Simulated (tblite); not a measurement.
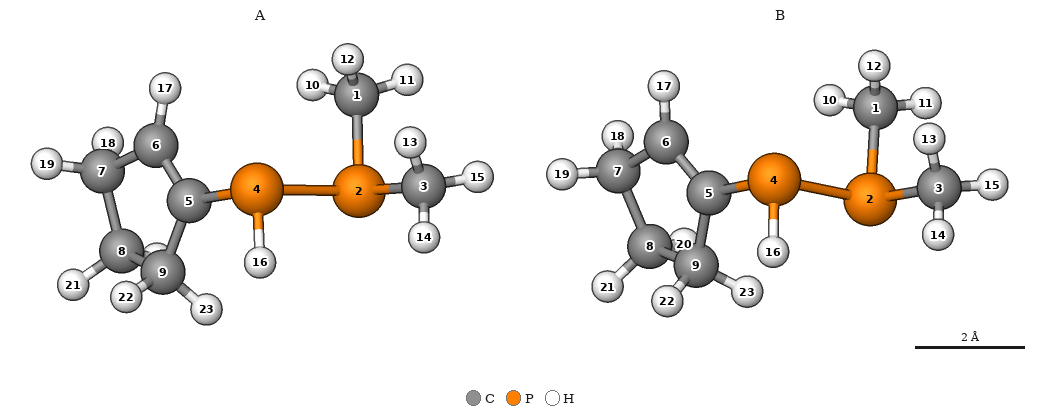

Two geometries of C7H14P2, drawn at one scale. One is the start of a relaxation, the other its converged end. The picture is a ball-and-stick view, seen from a free direction.

The calculation used GFN2-xTB geometry optimisation, gas phase in tblite. 

> Which geometry has the lower energy?

Structure B is the relaxed one. H23 moves most after the best rigid fit: 0.53 Å. By element the largest moves are H 0.53 Å, C 0.29 Å, P 0.27 Å. Among the contacts that change: P2–P4 2.284 → 2.192 Å, P4–H16 1.428 → 1.402 Å, C1–P2 1.829 → 1.854 Å, C7–C8 1.523 → 1.539 Å. Bond angles that change, for instance: P2–P4–H16 98.1° → 91.8°, P2–P4–C5 99.5° → 95.7°, C5–P4–H16 98.8° → 95.2°. After 130 geometry steps the energy has fallen by 15.9 kJ/mol. Cost: 1.3 s on 1 thread of Arm Neoverse V1 (shared host).
